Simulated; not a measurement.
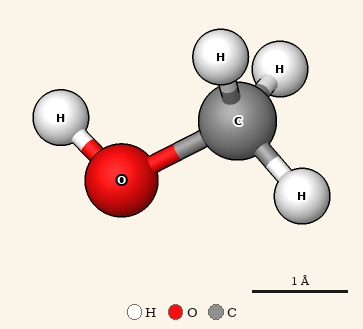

CH4O, before the relaxation. The picture is a ball-and-stick view, seen at a tilt.

It is one of the separated reactants of a reaction.

These are results of an electronic-structure code, RKS PBE0-D4/def2-TZVP, not measurements.

Input
```yaml
crystal:
  periodic: [false, false, false]
  atoms:
    - {symbol: H, position_ang: [1.063498, -0.309718, 0.203080]}
    - {symbol: O, position_ang: [0.616882, 0.529300, -0.023438]}
    - {symbol: C, position_ang: [0.247820, 1.241193, 1.154290]}
    - {symbol: H, position_ang: [-0.408074, 0.642433, 1.790957]}
    - {symbol: H, position_ang: [1.142071, 1.534085, 1.707563]}
    - {symbol: H, position_ang: [-0.283781, 2.136131, 0.835988]}
basis:
  gaussian: {orbitals: def2-TZVP}
hamiltonian: {xc: pbe0, dispersion: d4}
relax: {f_tol: 0.005, max_steps: 200}
```

Launched with:
```bash
dft run in.yaml --threads 8 --pin off --events-out ev --progress --plain --max-ram 19148MiB
```

**What does the optimiser find from here?**

Over 4 geometry steps the energy falls by 0.025 eV. The largest force component goes from 0.86 to 0.0011 eV/Å. The atom that moves furthest after the best rigid fit is H1 (0.035 Å). By element the largest moves are H 0.035 Å, C 0.023 Å, O 0.022 Å. Near-neighbour distances that change, for instance: H1–O2 0.977 → 0.959 Å, O2–C3 1.425 → 1.409 Å, C3–H4 1.093 → 1.097 Å. Among the angles between lasting bonds that change: O2–C3–H5 109.9° → 112.4°, H1–O2–C3 110.8° → 108.5°.

Final geometry:

```xyz
6

H     1.0640   -0.2779    0.2167
O     0.5984    0.5229   -0.0323
C     0.2570    1.2250    1.1406
H    -0.4076    0.6475    1.7951
H     1.1393    1.5296    1.7174
H    -0.2726    2.1264    0.8309
```

Run time: the PBE0-D4/def2-TZVP relaxation behind this (6 atoms in its input) took 1.7 s of wall time on 8 threads of Intel Xeon Platinum 8488C. The host was shared, so the time is rough. The program was a development build.
